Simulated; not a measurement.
# LuP (invented, zincblende type): hot electrons and the phonons, part 3 of 3

Aim: follow the phonons of LuP (invented, zincblende type) as the electron temperature rises. The cell was relaxed beforehand at this level; its volume lies 32.2 % under that of the starting entry.

DFT LDA, scalar-relativistic, plane waves, PAW.

So far. Step 7 (Self-consistent run, smearing width 0.7 eV, width 0.7 …): Against step 5 (now smearing width 0.7 eV and width 0.7 eV), the free energy moves by -258.9 meV an atom, the gap on the ground-state mesh goes from 1.47 to 1.63 eV and the pressure goes from -0.08 to 0.31 GPa. The relaxed cell has a = 6.027 Å (conventional setting).

**10. Dispersion with thermal carriers, carrier screening no**

The reference: the carriers enter the force constants, but the long-range dipole term is left unscreened.

This step: DFT LDA, scalar-relativistic, plane waves, PAW.

The input, input.yaml:

```yaml
crystal:
  lattice:
    - [0.0, 3.0133163476, 3.0133163476]
    - [3.0133163476, 0.0, 3.0133163476]
    - [3.0133163476, 3.0133163476, 0.0]
  atoms:
    - { symbol: Lu, position: [0.0, 0.0, 0.0] }
    - { symbol: P, position: [0.75, 0.75, 0.75] }
kpoints:
  mp_grid: { grid: [10, 10, 10] }
hamiltonian:
  xc: lda
scf:
  occupations: { method: fermi_dirac, width: 0.2 }
  n_extra_bands: 8
output:
  eigenvalues: true
phonons:
  method: dfpt
  qmesh: [2, 2, 2]
  temperatures: { t_max: 1000, t_step: 50 }
  qpath:
    path:
      - [[0.0, 0.0, 0.0], [-0.5, -0.5, 0.0], [-0.375, -0.375, 0.25]]
      - [[-0.375, 0.0, 0.375], [0.0, 0.0, 0.0], [0.0, 0.0, 0.5], [-0.5, -0.25, 0.25], [-0.5, -0.5, 0.0]]
    npoints: 10
```

Run with:

```console
dft run input.yaml --threads 4 --pin off --max-ram 8192MiB --backend cpu --events-out ev --progress --plain --runs-dir out
```

Numbers of over 12 decimals in the logs are rounded to 6 here.

What it wrote:

```text
[...]
Crystal: 2 atoms, lattice volume = 54.722 Å³
Basis set: ecut = 420 eV, 1067 PW (Γ), exchange–correlation on 60×60×60 points (8 copies of the dense FFT grid, shifted against one another)
Bands: 23, of which v1, the nominal top of the filled ones, is band 15 counted from 1 (14 counted from 0)
Symmetry: 24 space group operations
k-points: 47 of 1000 (time reversal used)
[...]
SCF iter   1: F=—  HF=-15220.864971 eV  |F-HF|=—  |Δ(HF+E_count)|=         —  Δρ=4.29e-3  dr2=9.67e-3  ethr=1.77e-3  ⟨swp⟩=5.9  Hψ=6075  notcnv=0
[...]
SCF iter   9: F=-15220.861534 eV  HF=-15220.861534 eV  |F-HF|=3.64e-12  |Δ(HF+E_count)|=  7.28e-12  Δρ=5.15e-8  dr2=9.38e-13  ethr=1.00e-12  ⟨swp⟩=7.5  Hψ=5559  notcnv=0
SCF 1 converged in 9 iterations: F = -15220.861534 eV  dr2 = 9.38e-13
[...]
SCF iter   5: F=-15220.861534 eV  HF=-15220.861534 eV  |F-HF|=5.46e-12  |Δ(HF+E_count)|=  1.82e-12  Δρ=1.60e-7  dr2=4.47e-12  ethr=1.00e-12  ⟨swp⟩=6.1  Hψ=4363  notcnv=0
SCF 2 converged in 5 iterations: F = -15220.861534 eV  dr2 = 4.47e-12
k-points: 171 of 1000 (irreducible under 4 space group operations, time reversal used)
[...]
SCF iter   7: F=-15220.858263 eV  HF=-15220.858263 eV  |F-HF|=9.09e-12  |Δ(HF+E_count)|=  2.38e-10  Δρ=2.28e-7  dr2=1.63e-11  ethr=1.00e-12  ⟨swp⟩=10.6  Hψ=27130  notcnv=0
SCF 3 converged in 7 iterations: F = -15220.858263 eV  dr2 = 1.63e-11
[...]
Bands: 16, of which v1, the nominal top of the filled ones, is band 15 counted from 1 (14 counted from 0)
k-points: 110 of 1000 (irreducible under 6 space group operations, time reversal used)
[...]
Eigensolver: Dense (110 Hₖ)
SCF iter   1: F=—  HF=-15220.856584 eV  |F-HF|=—  |Δ(HF+E_count)|=         —  Δρ=8.30e-5  dr2=6.80e-7  ethr=1.00e-1
[...]
SCF iter   4: F=-15220.856583 eV  HF=-15220.856583 eV  |F-HF|=8.03e-9  |Δ(HF+E_count)|=   1.45e-8  Δρ=1.25e-5  dr2=1.57e-8  ethr=2.78e-10
SCF 1 converged in 4 iterations: F = -15220.856583 eV  dr2 = 1.57e-8
[...]
SCF converged after 9 iterations
Free energy (F): -15220.861534 eV
[...]
Internal energy: -15220.842580 eV  (E = F + TS)
E sigma→0 (E₀):  -15220.852057 eV
Entropy (-TS):   -0.018954 eV (-9.477 meV/atom)
Fermi energy:    8.416286 eV
[...]
--- Band table (eV; the first three rows and the last of 47) ---
  k-point 0: bands = [... 11 lower, 3.8509, 6.7114, 6.7114, 6.7114, 10.6682, 11.2787, 11.2787, 15.2306, ... 4 higher]
  k-point 1: bands = [... 11 lower, 3.8510, 6.4738, 6.7531, 6.7531, 11.0848, 11.1947, 11.1947, 14.9090, ... 4 higher]
  k-point 2: bands = [... 11 lower, 3.8512, 6.0031, 6.8532, 6.8532, 11.0823, 11.0823, 11.9532, 14.0927, ... 4 higher]
  k-point 46: bands = [... 11 lower, 3.8602, 5.6407, 6.3836, 7.4793, 9.1655, 11.0933, 12.1846, 12.9153, ... 4 higher]
[...]
ASR residual: 1.113e-4 → 0.000e0 eV/Å²; symmetrization residual: 9.804e-8 eV/Å²
  ASR residual per site (eV/Å²): 1.11e-4 5.44e-6
  Γ frequencies (cm⁻¹): 0.00 0.00 0.00 287.33 287.33 287.33
[...]
ε∞ (high-frequency dielectric tensor):
        7.462540     0.000000    -0.000000
        0.000000     7.462540     0.000000
       -0.000000     0.000000     7.462540
[...]
Born effective charges Z* (e; rows j = field, columns β = displacement):
    site 0:
         2.72121    0.00000   -0.00000
        -0.00000    2.72121    0.00000
         0.00000    0.00000    2.72121
    site 1:
        -2.72121   -0.00000    0.00000
         0.00000   -2.72121   -0.00000
        -0.00000   -0.00000   -2.72121
  Z* charge neutrality: 3.505e-4 e pre-enforcement
[...]
optical modes at Γ without the LO–TO term, one row a degenerate level:
      ω (cm⁻¹)  modes    IR ((D/Å)²/amu)
        287.33      3            19.4760
  optical modes at Γ + LO–TO along q̂ = [1.0000, 0.0000, 0.0000]:
      ω (cm⁻¹)  modes    IR ((D/Å)²/amu)
        287.33      2            12.9840
        341.27      1             6.4920
  optical modes at Γ + LO–TO along q̂ = [0.0000, 1.0000, 0.0000]:
      ω (cm⁻¹)  modes    IR ((D/Å)²/amu)
        287.33      2            12.9840
        341.27      1             6.4920
  optical modes at Γ + LO–TO along q̂ = [0.0000, 0.0000, 1.0000]:
      ω (cm⁻¹)  modes    IR ((D/Å)²/amu)
        287.33      2            12.9840
        341.27      1             6.4920
--- Phonons (arbitrary-q DFPT): 3 irreducible q on the 2×2×2 mesh ---
[...]
interpolated dispersion: 63 rows × 6 modes
[...]
```

Wall time 64 s (4 threads of Arm Neoverse V2, shared host); peak memory 1.2 GiB; 4.1 min of CPU time.

Numbers from this step:

```
free energy                         : -15220.8615 eV
energy at zero smearing             : -15220.8521 eV
smearing term TS                    : 0.01895 eV
energy per atom                     : -7610.4260 eV
Γ frequencies                       : 0, 0, 0, 287.3, 287.3, 287.3 cm⁻¹ (negative: imaginary), no LO-TO term
zero point energy                   : 0.06636 eV/cell
highest frequency                   : 340 cm⁻¹
mean frequency                      : 178.4 cm⁻¹
phonon gap                          : 137.7, 267.9 cm⁻¹, widest gap in the spectrum
Debye temperature moment2           : 389 K, from the second moment of the spectrum
log mean frequency                  : 134.3 cm⁻¹
gap on the ground-state mesh        : 1.453 eV
direct gap on the ground-state mesh : 1.453 eV
```

ε∞:

```
7.46 0.00 0.00
0.00 7.46 0.00
0.00 0.00 7.46
```

Born charge (rows field, columns displacement) (e), principal values of the symmetric part by kind of site:

| atom | atoms with these values | low | middle | high | mean |
| --- | --- | --- | --- | --- | --- |
| Lu1 | 1 | 2.72 | 2.72 | 2.72 | 2.72 |
| P2 | 1 | -2.72 | -2.72 | -2.72 | -2.72 |

In full for Lu1:

```
2.72 0.00 0.00
0.00 2.72 0.00
0.00 0.00 2.72
```

LO-TO term included. Phonon branches along the path, in cm⁻¹:

| point | branch 1 | branch 2 | branch 3 | branch 4 | branch 5 | branch 6 |
| --- | --- | --- | --- | --- | --- | --- |
| Γ | 0 | 0 | 0 | 287 | 287 | 341 |
| X | 56 | 56 | 138 | 268 | 268 | 299 |
| U | 51 | 79 | 128 | 270 | 274 | 292 |
| jump to K | 51 | 79 | 128 | 270 | 274 | 292 |
| Γ | 0 | 0 | 0 | 287 | 287 | 341 |
| L | 33 | 33 | 127 | 277 | 277 | 302 |
| W | 67 | 74 | 126 | 272 | 274 | 289 |
| X | 56 | 56 | 138 | 268 | 268 | 299 |

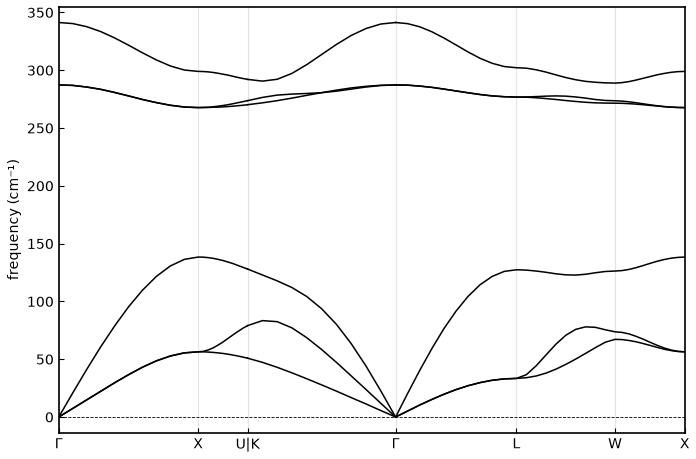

Phonon branches along the path.

The phonon density of states has structure finer than the step of the table below, so its rows give means over 20 cm⁻¹, whole bins alone (the curve runs from 2.5 to 342 cm⁻¹). Peaks (cm⁻¹: height): 52.5: 0.0464, 122.5: 0.0614, 277.5: 0.185, 292.5: 0.0513.

Tetrahedra on 18 18 18, mean over bins of 5 cm⁻¹. The phonon density of states by wavenumber; means over each step:

| wavenumber (cm⁻¹) | phonon density of states (1/cm⁻¹/cell) |
| --- | --- |
| 20 | 0.0101 |
| 40 | 0.0399 |
| 60 | 0.0361 |
| 80 | 0.0188 |
| 100 | 0.00837 |
| 120 | 0.0319 |
| 140 | 0.00434 |
| 160 | 0 |
| 180 | 0 |
| 200 | 0 |
| 220 | 0 |
| 240 | 0 |
| 260 | 0.0122 |
| 280 | 0.0912 |
| 300 | 0.0344 |
| 320 | 0.0102 |

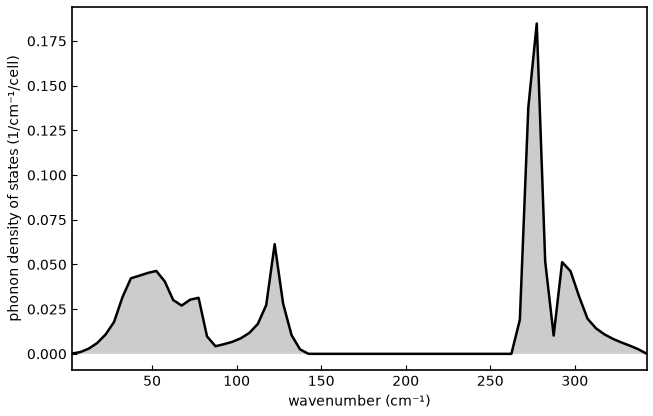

Phonon density of states, plotted against wavenumber.

Harmonic. Thermo, by row:

| T (K) | F_vib (meV/atom) | S (J/mol-atom/K) | C_V (J/mol-atom/K) |
| --- | --- | --- | --- |
| 0 | 33.18 | 0 | 0 |
| 50 | 31.71 | 7.257 | 8.995 |
| 100 | 25.78 | 15.36 | 14.86 |
| 150 | 16 | 22.21 | 18.82 |
| 200 | 2.96 | 27.95 | 21.02 |
| 250 | -12.82 | 32.79 | 22.27 |
| 300 | -30.91 | 36.92 | 23.02 |
| 350 | -50.99 | 40.51 | 23.49 |
| 400 | -72.82 | 43.67 | 23.82 |
| 450 | -96.19 | 46.49 | 24.04 |
| 500 | -121 | 49.03 | 24.21 |
| 550 | -147 | 51.34 | 24.33 |
| 600 | -174.1 | 53.47 | 24.43 |
| 650 | -202.4 | 55.42 | 24.5 |
| 700 | -231.6 | 57.24 | 24.56 |
| 750 | -261.7 | 58.94 | 24.61 |
| 800 | -292.6 | 60.53 | 24.65 |
| 850 | -324.4 | 62.02 | 24.68 |
| 900 | -356.9 | 63.43 | 24.71 |
| 950 | -390.1 | 64.77 | 24.73 |
| 1000 | -424 | 66.04 | 24.75 |

The C_V, S by temperature; values in J/mol-atom/K:

| temperature (K) | C_V | S |
| --- | --- | --- |
| 0 | 0 | 0 |
| 50 | 8.99 | 7.26 |
| 100 | 14.9 | 15.4 |
| 150 | 18.8 | 22.2 |
| 200 | 21.0 | 28.0 |
| 250 | 22.3 | 32.8 |
| 300 | 23.0 | 36.9 |
| 350 | 23.5 | 40.5 |
| 400 | 23.8 | 43.7 |
| 450 | 24.0 | 46.5 |
| 500 | 24.2 | 49.0 |
| 550 | 24.3 | 51.3 |
| 600 | 24.4 | 53.5 |
| 650 | 24.5 | 55.4 |
| 700 | 24.6 | 57.2 |
| 750 | 24.6 | 58.9 |
| 800 | 24.6 | 60.5 |
| 850 | 24.7 | 62.0 |
| 900 | 24.7 | 63.4 |
| 950 | 24.7 | 64.8 |
| 1000 | 24.8 | 66.0 |

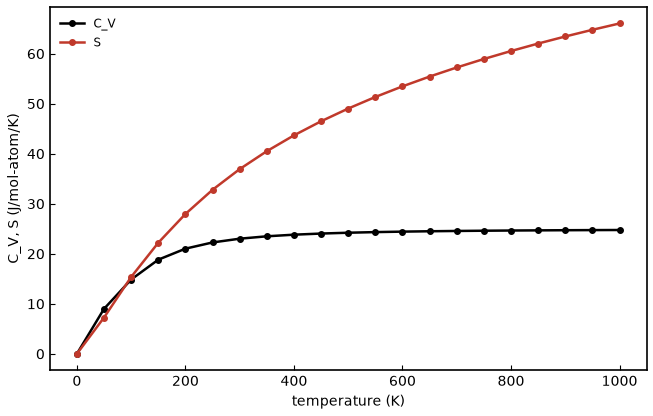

C_V, S, plotted against temperature.

No LO-TO term; unit eigenvectors of the mass-weighted matrix. The modes at Γ (shares of kinetic energy by element, %):

| mode | frequency (cm⁻¹) | symmetry | Lu % | P % |
| --- | --- | --- | --- | --- |
| 1 | 0.0 | T2 | 85 | 15 |
| 2 | 0.0 | T2 | 85 | 15 |
| 3 | 0.0 | T2 | 85 | 15 |
| 4 | 287.3 | T2 | 15 | 85 |
| 5 | 287.3 | T2 | 15 | 85 |
| 6 | 287.3 | T2 | 15 | 85 |

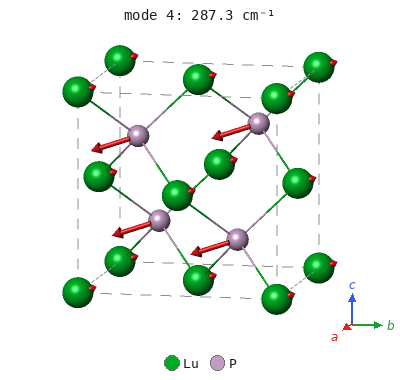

Displacement patterns of mode 4 at Γ; arrows are exaggerated. Bonds to atoms that aren't drawn are left out. Some periodic images of atoms are drawn too.

Lowest modes at the softest wavevector of the mesh; phase exp(i q.(R + tau)). Modes at q = (0.500, 0.500, 0.500), with each element's share of the kinetic energy:

| mode | frequency (cm⁻¹) | Lu % | P % |
| --- | --- | --- | --- |
| 1 | 33.4 | 84 | 16 |
| 2 | 33.4 | 84 | 16 |
| 3 | 127.4 | 97 | 3 |
| 4 | 276.8 | 16 | 84 |
| 5 | 276.8 | 16 | 84 |
| 6 | 302.2 | 3 | 97 |

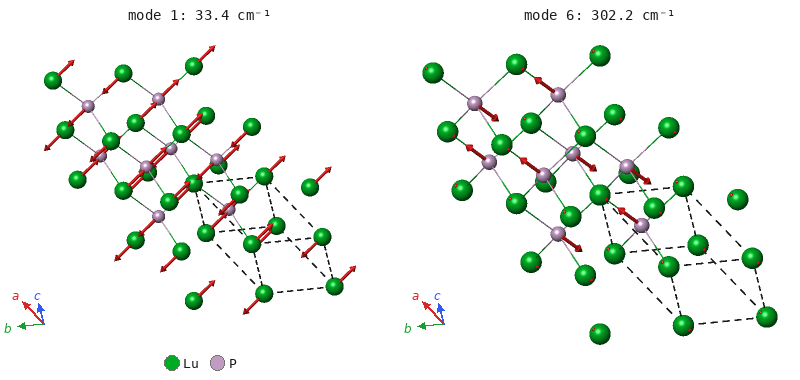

Displacement patterns of modes 1 and 6 at q = (0.500, 0.500, 0.500); arrows are exaggerated. Bonds to atoms that aren't drawn are left out. 2×2×2 cells are drawn. The axes are those of the cell as run, not the conventional ones. Some periodic images of atoms are drawn too.

The modes has structure finer than the step of the table below, so its rows give means over 25 cm⁻¹, whole bins alone (the curve runs from -10 to 360 cm⁻¹). Peaks (cm⁻¹: height): Lu 48.2: 0.0391, 122.7: 0.0513, 276.4: 0.0209; P 276.4: 0.145, 295.0: 0.0444.

Phonopy on the run's constants, 17x17x17 mesh, Gaussian sigma 2.6 cm⁻¹. Table of modes by wavenumber; means over each step; values in 1/cm⁻¹/cell:

| wavenumber (cm⁻¹) | Lu | P |
| --- | --- | --- |
| 25 | 0.0153 | 0.00278 |
| 50 | 0.0358 | 0.00612 |
| 75 | 0.0203 | 0.00295 |
| 100 | 0.00796 | 7.2e-4 |
| 125 | 0.0263 | 8.2e-4 |
| 150 | 3.3e-4 | 1.7e-6 |
| 175 | 0 | 0 |
| 200 | 0 | 0 |
| 225 | 0 | 0 |
| 250 | 9.0e-6 | 5.4e-5 |
| 275 | 0.0105 | 0.0693 |
| 300 | 0.00212 | 0.0298 |
| 325 | 7.9e-4 | 0.00699 |

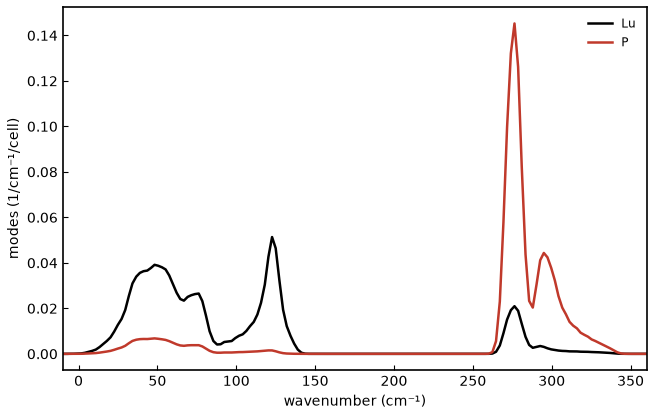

Modes against wavenumber.

Harmonic mean-square displacement, third of the trace. U eq, by row:

| T (K) | Lu1 U_eq (Å²) | P2 U_eq (Å²) |
| --- | --- | --- |
| 0 | 0.00156 | 0.00301 |
| 100 | 0.00564 | 0.00705 |
| 300 | 0.01633 | 0.01835 |
| 600 | 0.03255 | 0.03608 |

U (Cartesian) at 300 K (Å²), principal values of the symmetric part by kind of site:

| atom | atoms with these values | low | middle | high | mean |
| --- | --- | --- | --- | --- | --- |
| Lu1 | 1 | 0.0163 | 0.0163 | 0.0163 | 0.0163 |
| P2 | 1 | 0.0184 | 0.0184 | 0.0184 | 0.0184 |

In full for Lu1:

```
0.0163 0.0000 0.0000
0.0000 0.0163 0.0000
0.0000 0.0000 0.0163
```

Transverse modes. Infrared lines, with heights relative to the strongest:

| position (cm⁻¹) | label | IR intensity ((D/A)^2/amu), degenerate modes summed, relative |
| --- | --- | --- |
| 287 | T2 | 100 |

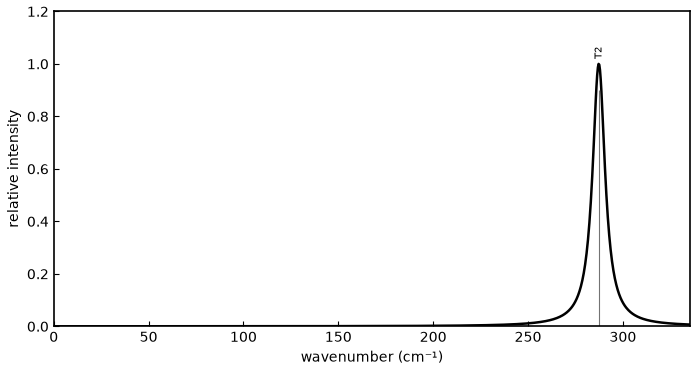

The infrared spectrum, broadened with Lorentzians of width 8 cm⁻¹; bars mark the lines.

Against step 8 (now smearing width 0.2 eV, without carrier screening and width 0.2 eV), the free energy moves by +270.0 meV an atom, the gap on the ground-state mesh goes from 1.63 to 1.45 eV, the log mean frequency goes from 113 cm⁻¹ to 134 cm⁻¹ and the mean frequency goes from 167 cm⁻¹ to 178 cm⁻¹.

**11. Dispersion with thermal carriers, carrier screening yes**

Changes to input.yaml since step 10:

```diff
@@ -26 +26,2 @@
     npoints: 10
+  carrier_screening: true
```

What it wrote:

```text
[...]
Crystal: 2 atoms, lattice volume = 54.722 Å³
Basis set: ecut = 420 eV, 1067 PW (Γ), exchange–correlation on 60×60×60 points (8 copies of the dense FFT grid, shifted against one another)
Bands: 23, of which v1, the nominal top of the filled ones, is band 15 counted from 1 (14 counted from 0)
Symmetry: 24 space group operations
k-points: 47 of 1000 (time reversal used)
[...]
ω (cm⁻¹)  modes    IR ((D/Å)²/amu)
        287.33      2            12.9897
        341.32      1             6.4948
  the carriers of the deck's filling screen more than half of the dipole–dipole term, in a medium of the cell's mean ε∞, within 1.89e-1 Å⁻¹ of Γ, 1.46e-1 of the lattice's Debye wave vector; it is laid as they screen it
--- Phonons (arbitrary-q DFPT): 3 irreducible q on the 2×2×2 mesh ---
[...]
interpolated dispersion: 63 rows × 6 modes
[...]
[key lines of the parts left out:]
SCF converged after 9 iterations
Free energy (F): -15220.861534 eV
Fermi energy:    8.416286 eV
```

It took 54 s on 4 threads; peak memory 1.2 GiB.

This step gave:

* zero point energy: 0.06625 eV/cell
* highest frequency: 302.1 cm⁻¹
* mean frequency: 177.4 cm⁻¹
* phonon gap: 137.8, 267.8 cm⁻¹, widest gap in the spectrum
* Debye temperature moment2: 386 K, from the second moment of the spectrum
* log mean frequency: 133.5 cm⁻¹

ε∞:

```
7.46 0.00 0.00
0.00 7.46 0.00
0.00 0.00 7.46
```

Between step 10 and this run (with carrier screening) the value for the highest frequency moves from 340 cm⁻¹ to 302 cm⁻¹ (-11 %).

**12. Summary of results**

- Fermi-Dirac width x as an electron temperature (eV), first and last: 0.05 and 0.7
- electron temperature (K), first and last: 580 and 8123
- pressure change (GPa), first and last: 0 and 0.31
- gap between the band sets (eV), first and last: 1.448 and 1.627
- Fermi level - valence top (eV), first and last: 0.7496 and 1.223
- highest Γ mode (cm⁻¹), first and last: 287.4 and 281.4
- lowest optical Γ mode (cm⁻¹), first and last: 287.4 and 281.4
- lowest mode off Γ (cm⁻¹), first and last: 33.7 and 23.9

With a Fermi–Dirac width of 0.7 eV the highest zone-centre frequency falls by 2.1 %. The highest zone-centre frequency goes from 287 to 281 cm⁻¹ at the last point. The lowest frequency off the zone centre on the q-mesh goes from 34 to 24 cm⁻¹ at the last point. At the last point the carriers raise the mean pressure on the clamped cell by 0.3 GPa. Frequencies are ranked by size, not followed by pattern, so where modes cross a single mode can soften far more than these figures show. The ions stay cold while the electrons are hot. Spin–orbit coupling is left out, which can shift and split bands of the heavier elements. The structure was built on a prototype and is not known to exist; its stability against other structures was not tested.

[Launcher and loader lines and one remark on files are left out of these logs.]

[Logs are printed without paths, hosts, clocks, repeated set-up lines and the standing remarks that a program may print on its own settings, such as how far it seeks lower states.]

[Hosts, paths, dates, database ids (printed as entryN), source tags and the programs' standing remarks are cut or masked in the printed files.]
